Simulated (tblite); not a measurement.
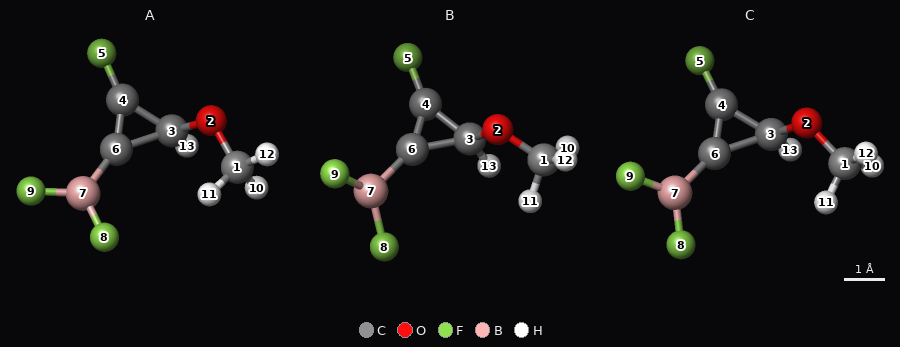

3 geometries from one relaxation of C4H4BF3O, in shuffled order. Style: ball-and-stick. Shown at a tilt.

Level of theory: tblite, GFN2-xTB geometry optimisation, gas phase. 

Put them in the order of the run, from the start to the converged end.

B, C, A. They are steps 0, 43, 101, at +1.394 eV, +0.070 eV relative to the last. The atom that moves furthest after the best rigid fit is H10 (1.05 Å). Largest moves by element: H 1.05 Å, F 0.99 Å, O 0.66 Å, C 0.34 Å, B 0.32 Å. Some distances before and after: B7–F8 1.459 → 1.318 Å, B7–F9 1.454 → 1.316 Å, C4–F5 1.370 → 1.304 Å, C3–C6 1.483 → 1.547 Å. Bond angles that change, for instance: C1–O2–C3 105.0° → 113.0°, F8–B7–F9 121.7° → 114.9°, C6–B7–F8 116.3° → 122.1°. Groups turn about O2–C3 by about 60°. Over 101 geometry steps the energy falls by 1.394 eV. Cost: 0.58 s on 1 thread of Arm Neoverse V1 (shared host).
